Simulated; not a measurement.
# FH4NSi···CH4O: what the fields show

The calculation's input:

```
crystal:
  periodic: [false, false, false]
  atoms:
    - { symbol: Si, position_ang: [-1.0639, -0.5664, 0.0195] }
    - { symbol: F, position_ang: [0.0217, -1.0169, -1.6033] }
    - { symbol: H, position_ang: [-1.4973, -1.9409, -0.122] }
    - { symbol: H, position_ang: [-1.3827, -0.1107, 1.3814] }
    - { symbol: "N", position_ang: [-1.467, 0.8462, -0.8586] }
    - { symbol: H, position_ang: [0.8886, -0.9893, -0.7699] }
    - { symbol: O, position_ang: [0.9365, -0.7905, 0.4847] }
    - { symbol: C, position_ang: [1.646, 0.3429, 0.8781] }
    - { symbol: H, position_ang: [-2.2097, 1.4386, -0.5301] }
    - { symbol: H, position_ang: [-1.3963, 0.8608, -1.8647] }
    - { symbol: H, position_ang: [2.7125, 0.1012, 0.9087] }
    - { symbol: H, position_ang: [1.324, 0.6406, 1.8789] }
    - { symbol: H, position_ang: [1.4876, 1.1843, 0.1972] }
basis:
  gaussian: { orbitals: "6-31G*" }
hamiltonian:
  xc: pbe
  dispersion: d4
relax:
  f_tol: 0.15
  max_steps: 25
  restrain:
    - { distance: [0, 6], at: 3.07, k: 30.0 }
    - { distance: [5, 1], at: 2.18, k: 30.0 }
    - { distance: [0, 1], at: 1.68, k: 30.0 }
    - { distance: [5, 6], at: 0.97, k: 30.0 }
output:
  orbitals: {}
```

Command:

```sh
dft run input.yaml --threads 2 --pin off --max-ram 3072MiB --backend cpu --events-out ev --progress --plain --runs-dir out
```

The fields are those of the relaxed geometry.

Computed with RKS PBE-D4/6-31G* in the program.

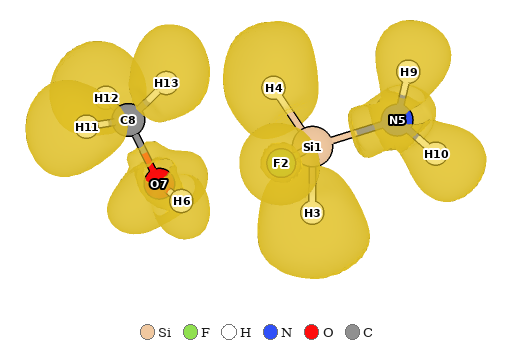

Figure 1. Isosurface of the electron localisation function at 0.75 (yellow), seen across its widest extent. Only the valence region is drawn (cores and ρ < 0.01 e/Å³ removed).

**Describe the localisation domains.**

At this value the surface marks out five regions around hydrogen nuclei, one region wrapped around F (its lone pairs, merged into a ring or cap), one joined region spread over several atoms (H, N), in which their bonds and any lone pairs are merged and one joined region spread over several atoms (H, O), in which their bonds and any lone pairs are merged.


F2···H6 (2.18 Å): the ELF dips to about 0.05 between them; by its geometry a hydrogen bond between the two molecules, with no shared pair. C–O (1.43 Å): the ELF peaks at about 0.85 between the atoms: a shared but strongly polarised pair.

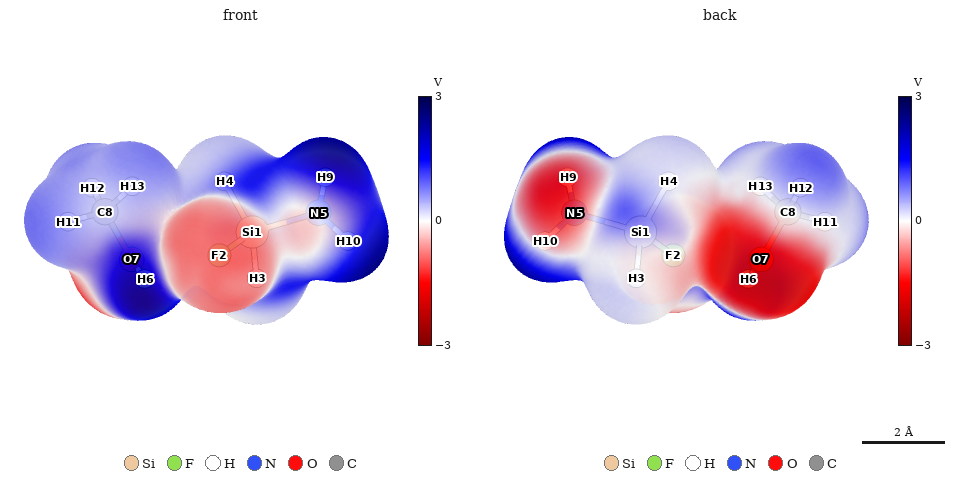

Figure 2. The molecular electrostatic potential painted on the density surface at 0.004 e/bohr³, seen from the front and from behind; red is negative and blue positive.

**Which sites attract a positive test charge, and which a negative one?**

A positive charge is drawn to the negative regions and a negative charge to the positive ones. The most negative region (about −1.9 V) lies over O7, the most positive (about +2.5 V) over H9 and H10. O7 is a likely acceptor of a hydrogen bond.

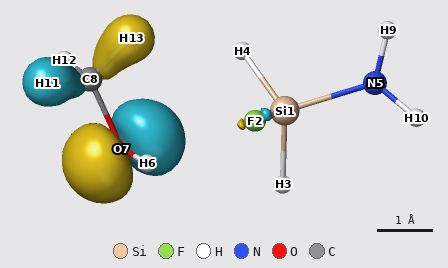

Figure 3. The HOMO at ±0.2 Å⁻³ᐟ² (yellow and cyan are the two phases), seen across its widest extent.

**What is the character of this orbital?**

Its weight (Hirshfeld) is mainly on O7 (about 70 %) and C8 (about 10 %); largely a lone pair of O7. Its energy is −5.79 eV.

Run time: the PBE-D4/6-31G* relaxation behind this (13 atoms in its input) took 25 s on 2 threads of Intel Xeon Platinum 8581C (Emerald Rapids), with a peak memory of 0.2 GiB. The host was shared, and the program was a development build.
